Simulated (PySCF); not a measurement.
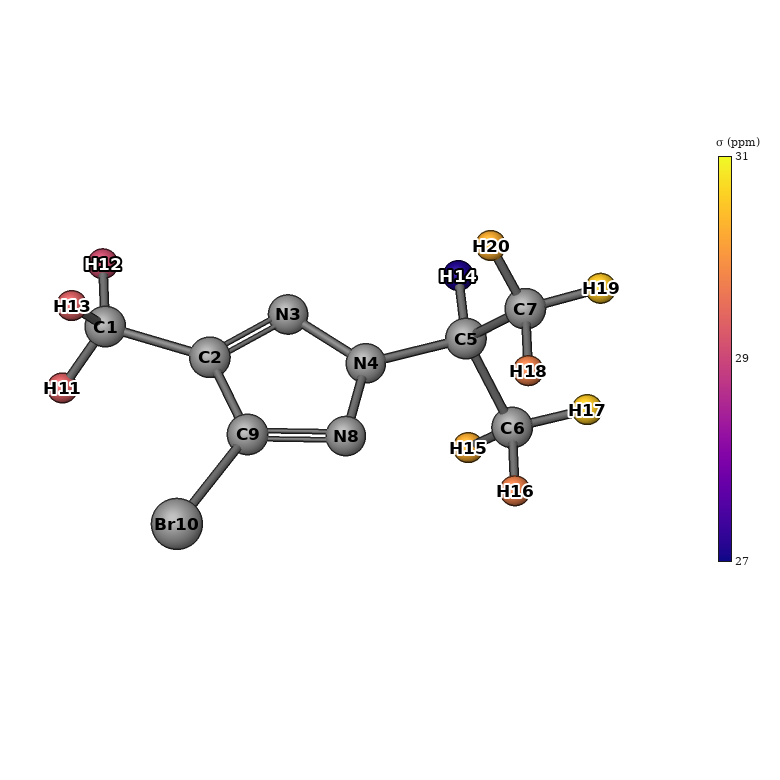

Atoms are coloured by their isotropic NMR shieldings (H only, the others grey). The geometry was computed by an optimisation with GFN2-xTB. No frequency run is at hand to confirm it as a minimum. Properties computed with GIAO PBE0/pcSseg-1 NMR shielding, non-relativistic, gas phase (PySCF 2.14.0).

Give the isotropic NMR shieldings of the H atoms atom by atom.

| atom | σ (ppm) |
| --- | --- |
| H11 | 29.35 |
| H12 | 29.11 |
| H13 | 29.35 |
| H14 | 27.12 |
| H15 | 30.29 |
| H16 | 29.78 |
| H17 | 30.55 |
| H18 | 29.79 |
| H19 | 30.55 |
| H20 | 30.29 |

The geometry is semi-empirical. Around Br such bond lengths and angles can be off by a tenth of an ångström or more and by several degrees, and values that hang on the shape move with them.

Timing: the PBE0/pcSseg-1 NMR shielding run behind this (20 atoms in its input) needed 58 s on one thread of Arm Neoverse V2, with a peak memory of 1.1 GiB. The host was shared with other jobs.
